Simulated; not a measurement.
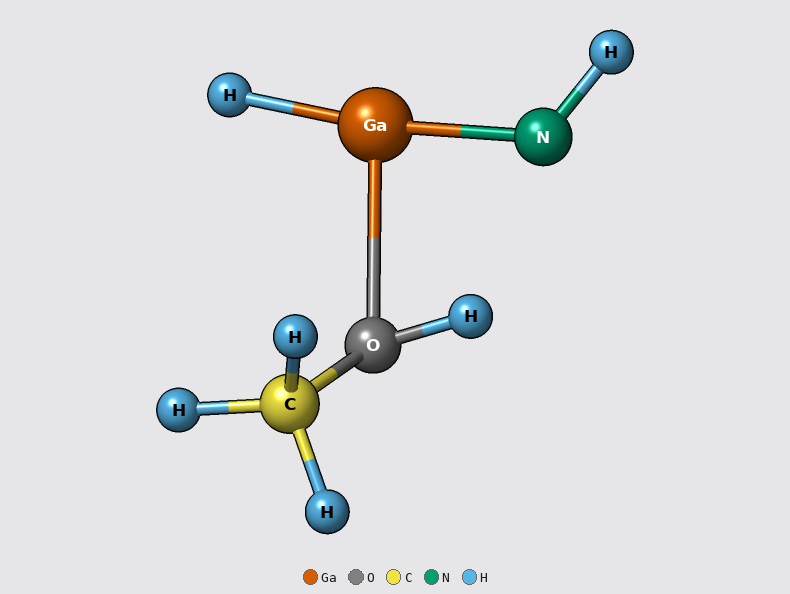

Sticks follow a distance rule. Harmonic vibrations computed with RKS PBE0-D4/def2-TZVP at a stationary point of the same level.

> How many imaginary frequencies does it have?

A minimum: no imaginary frequency, and the lowest mode lies at 108 cm⁻¹.

> List the wavenumbers.

24 modes: 108, 133, 143, 247, 300, 425, 510, 583, 768, 858, 937, 1083, 1162, 1186, 1405, 1472, 1491, 1507, 2062, 3040, 3117, 3144, 3158, 3594 cm⁻¹.

The PBE0-D4/def2-TZVP vibrational analysis behind this (10 atoms in its input) took 77 s on 4 threads (processor not recorded). The program was a development build.
